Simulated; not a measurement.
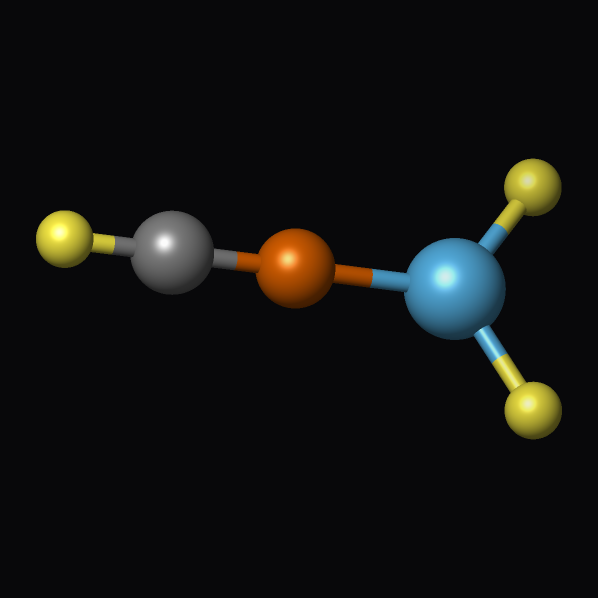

Ball-and-stick drawing of a structure. Colours: boron grey, carbon orange, germanium blue, hydrogen yellow.

Computed geometry: PBE0-D4/def2-TZVP optimisation. No frequency run is at hand to confirm it as a minimum.

What does the picture show?

Formula CH₃BGe. All atoms lie on one plane. Coordination: 1 B linear; 1 C linear; 1 Ge trigonal planar.

The parts below concern this one geometry. Atoms keep their numbers from picture to picture.

### Geometry

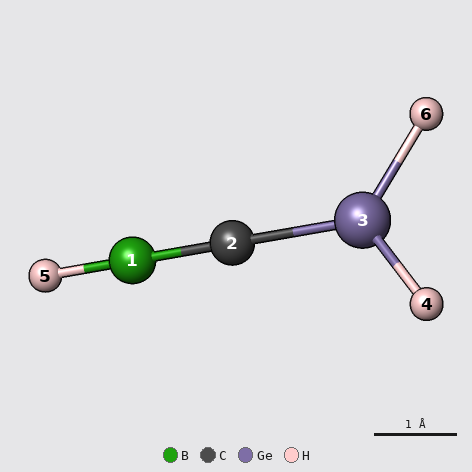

Atoms carry their numbers in the input. No frequency run is at hand to confirm it as a minimum.

Give the bond lengths.

```
  bond  length (Å)
 B1–C2       1.347
 B1–H5       1.174
C2–Ge3       1.748
Ge3–H4       1.533
Ge3–H6       1.533
```

### Dipole moment

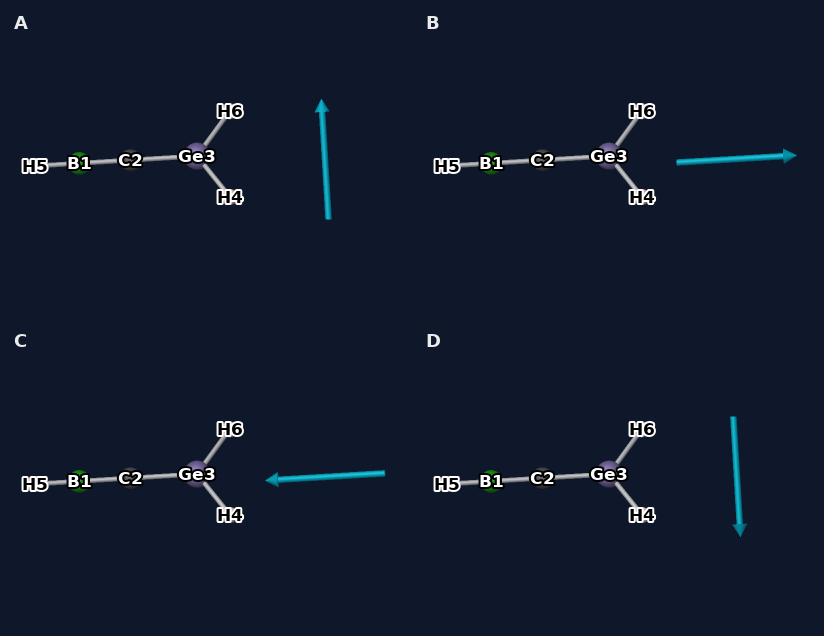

The same molecule four times, each with an arrow. No frequency run is at hand to confirm it as a minimum. Properties computed with RKS PBE0-D4/def2-TZVP.

Question: Which arrow points along the dipole moment, from the negative to the positive end?

Answer: B. The dipole moment is 1.98 D; it points from the side of H5 to the side of H4, H6 (the outermost atoms at the two ends).

### Electronic properties

No frequency run is at hand to confirm it as a minimum. Method: RKS PBE0-D4/def2-TZVPP.

Question: Give the HOMO energy (Kohn–Sham orbital) at this level.

Answer: −6.46 eV.

Question: What is the HOMO–LUMO gap?

Answer: 3.76 eV.

### Charges

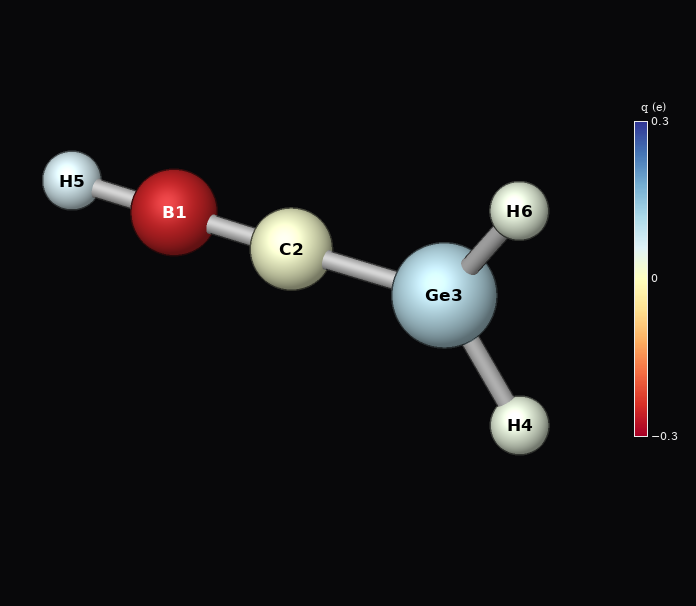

Atoms are coloured by their Mulliken charges. No frequency run is at hand to confirm it as a minimum. Method: RKS PBE0-D4/def2-TZVP.

Question: Which atom carries the highest charge (most positive or least negative)?

Answer: Ge3 (0.10 e).

Question: And the lowest?

Answer: B1 (−0.25 e).

List the Mulliken charges.

```json
{"atom": "B1", "value (e)": "−0.25"}
{"atom": "C2", "value (e)": "0.02"}
{"atom": "Ge3", "value (e)": "0.10"}
{"atom": "H4", "value (e)": "0.04"}
{"atom": "H5", "value (e)": "0.07"}
{"atom": "H6", "value (e)": "0.04"}
```

Mulliken values depend strongly on the basis set and can even reverse the polarity of a bond.

Wall times with 6 atoms in the input: PBE0-D4/def2-TZVPP, 1.8 s; PBE0-D4/def2-TZVP, 10 s. They ran on 2 threads of Arm Neoverse V1. Launch command: `dft run in.yaml --threads 2 --pin off --events-out ev --progress --plain --max-ram 4352MiB`. Each time covers all that its run computed. The hosts were shared, and the program was a development build.
